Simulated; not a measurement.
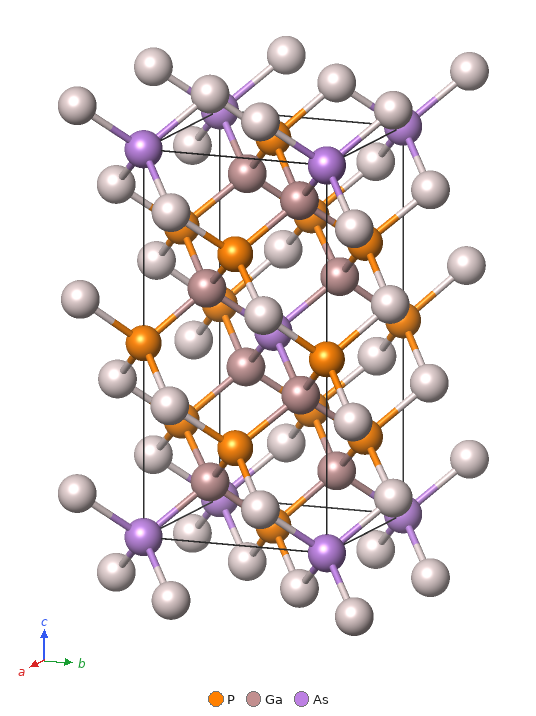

Structure drawing (ball-and-stick), viewed slightly off an axis. Atoms at the boundary of the conventional unit cell (the box) are drawn once for each face, edge or corner they touch. Periodic images bonded to atoms of the box are shown as well, in fainter colours.

Ga4AsP3, space group I-42m (No. 121), a = 5.504 Å, b = 5.504 Å, c = 11.006 Å, α = 90.00°, β = 90.00°, γ = 90.00°. The initial geometry was a structure type filled with these elements by a generator (whether the compound takes this form wasn't checked). Earlier steps of the study may have refined or changed the cell and positions. It went into a calculation with the program.

This one geometry was computed with an electronic-structure code (DFT, plane waves, PAW) at five levels of theory: PBE, r2SCAN, HSE06, PBE with spin-orbit coupling and PBE0. It was relaxed beforehand with r2SCAN.

Question: Which level gives the highest pressure at this volume, and what does that say about its equilibrium volume?

Answer: Highest: PBE (2.6 GPa) and PBE with spin-orbit coupling (2.5 GPa), which points to the largest equilibrium volume. Lowest, with the smallest volume: r2SCAN (0.0 GPa) and PBE0 (0.4 GPa). Levels within 0.5 GPa of each other can't be told apart.

Question: How does the band gap change with the level of theory?

Answer: PBE with spin-orbit coupling: a gap of 1.40 eV, indirect, though the smallest direct gap is only 5 meV larger; PBE: a gap of 1.45 eV, indirect, though the smallest direct gap is only 4 meV larger; r2SCAN: a gap of 1.70 eV, indirect; HSE06: a gap of 2.07 eV, indirect; PBE0: a gap of 2.72 eV, indirect.

Question: Collect the results in a table.

Answer:
| level | cutoff (eV) | k-mesh of the run's cell | gap (eV) | pressure (GPa) |
| --- | --- | --- | --- | --- |
| PBE | 420 | 6×6×6 | 1.45 | 2.6 |
| r2SCAN | 500 | 6×6×6 | 1.70 | 0.0 |
| HSE06 | 420 | 4×4×4 | 2.07 | 0.6 |
| PBE with spin-orbit coupling | 420 | 6×6×6 | 1.40 | 2.5 |
| PBE0 | 420 | 4×4×4 | 2.72 | 0.4 |

Gaps are taken on the k-mesh, the band path or extra points of each run.

Cost: 5 timed runs behind this (inputs of 8 atoms) needed 13 s to 2.6 min of wall time each (median 61 s), on 4 threads of Arm Neoverse V2. Of these: PBE band structure, 13 s; r2SCAN single point, 15 s; PBE0 single point, 2.5 min; HSE06 single point, 2.6 min. Launch command: `dft run input.yaml --threads 4 --pin off --max-ram 6451MiB --backend cpu --events-out ev --progress --plain --runs-dir out`. Each time covers all that its run computed. The hosts were shared, and the program was a development build.
